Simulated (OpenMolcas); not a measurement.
How basis sets differ on CSeO (carbonyl selenide)

The species is CSeO (3 atoms), meant as a singlet with charge 0. As SMILES, `O=C=[Se]`. The shape is that of a PBE0-D4/def2-TZVP optimisation.

```xyz
3

O    -0.8200    0.9949   -0.3465
C    -0.1141    0.1385   -0.0482
Se    0.9341   -1.1334    0.3947
```

Each level gives the dipole moment (D). The values are calculated.

Measured value to compare with: NIST CCCBDB gives the dipole moment of the gas as 0.75 D.

```json
{"level": "PBE0/def2-SVP", "kind": "global hybrid", "program": "OpenMolcas", "value (D)": "0.65", "computed − measured": "-0.10", "CPU time": "3.1 s"}
{"level": "PBE0/def2-SVPD", "kind": "global hybrid", "program": "OpenMolcas", "value (D)": "0.81", "computed − measured": "+0.06", "CPU time": "6.4 s"}
{"level": "PBE0/def2-TZVP", "kind": "global hybrid", "program": "OpenMolcas", "value (D)": "0.72", "computed − measured": "-0.03", "CPU time": "27 s"}
{"level": "PBE0/def2-TZVPPD", "kind": "global hybrid", "program": "OpenMolcas", "value (D)": "0.75", "computed − measured": "0.00", "CPU time": "25 s"}
{"level": "PBE0/def2-QZVPPD (RICD fitting)", "kind": "global hybrid", "program": "OpenMolcas", "value (D)": "0.76", "computed − measured": "+0.01", "CPU time": "61 s"}
```

Nearest: PBE0/def2-TZVPPD (0.00 D); farthest: PBE0/def2-SVP (-0.10 D). The measured dipole is a vibrational average, so differences of a few hundredths of a debye mean little. All-electron rows without a relativistic Hamiltonian named are non-relativistic. Magnitudes only: a small dipole may point the other way at some levels. Times are those of the runs behind each value, whatever else they computed, on shared processors: orders of magnitude only.

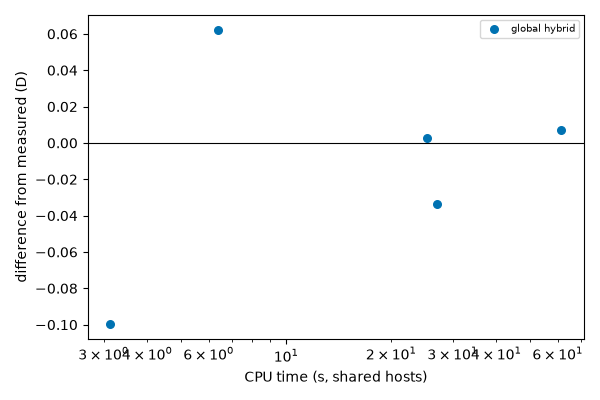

Difference from the measured value against processor time, one point a level.

Hardware used for the timed runs behind this: one thread of Arm Neoverse V2. The hosts were shared with other jobs.
